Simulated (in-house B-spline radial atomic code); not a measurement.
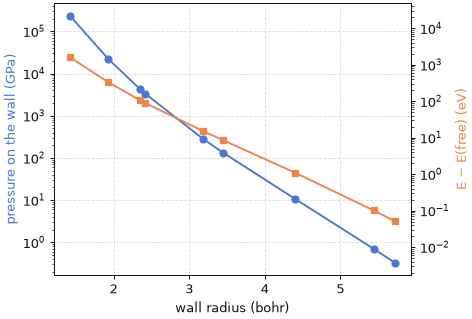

Bi³⁺ (Z = 83, 80 electrons) in the configuration [Xe] 4f14 5d10 6s2. It is put inside a hard spherical wall of varying radius. Method: non-relativistic B3LYP, spherical fractional occupations, point nucleus, hard spherical wall, basis-set limit; computed with an in-house B-spline radial code. The runs are spin-unpolarised. The plot shows the pressure on the wall (left axis) and the energy above the free species (right axis).

> Read the pressure and the energy cost of confinement.

The pressure grows from 0.33 GPa at 5.72 bohr through 290 GPa at 3.18 bohr to 240000 GPa at 1.42 bohr, and the energy above the free species from 0.0515 eV through 15.3 eV to 1627 eV. The pressure is −dE/dV with V = 4πR³/3.

Time and hardware: 11 timed runs behind this took 0.07 to 0.21 s of wall time each (median 0.08 s), on one thread (processor not recorded).
